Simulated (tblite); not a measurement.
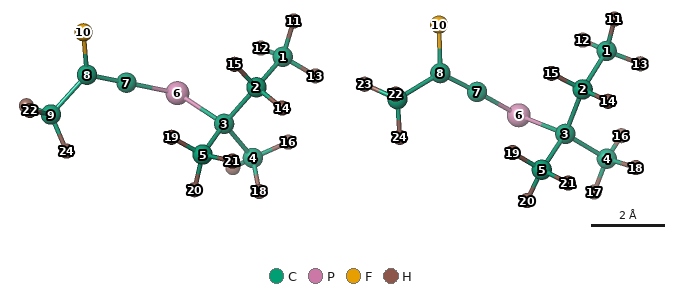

Two geometries of C8H14FP, drawn at one scale. One is the start of a relaxation, the other its converged end. The picture is a ball-and-stick view, seen face on.

Level of theory: GFN2-xTB geometry optimisation, gas phase (tblite). 

Which geometry has the lower energy?

Answer. The right one is the relaxed one. The largest move after the best rigid fit is that of H18, 1.22 Å. Largest moves by element: H 1.22 Å, F 0.82 Å, P 0.71 Å, C 0.52 Å. Some distances before and after: C3–P6 1.855 → 1.914 Å, C5–H21 1.132 → 1.090 Å, P6–C7 1.672 → 1.634 Å, C8–F10 1.335 → 1.370 Å. Among the angles between lasting bonds that change: C9–C8–F10 126.7° → 112.3°, C3–P6–C7 112.7° → 100.4°, C7–C8–C9 116.4° → 127.3°. Among other motions, groups turn about C3–C4 by about 45°, C8–C9 by about 30°, C3–P6 by about 30°. The energy falls by 25.1 kcal/mol in 214 geometry steps.

The GFN2-xTB geometry optimisation behind this (24 atoms in its input) took 2.1 s on one thread of Arm Neoverse V1, with a peak memory of 0.18 GiB. The host was shared with other jobs, which can slow a run.
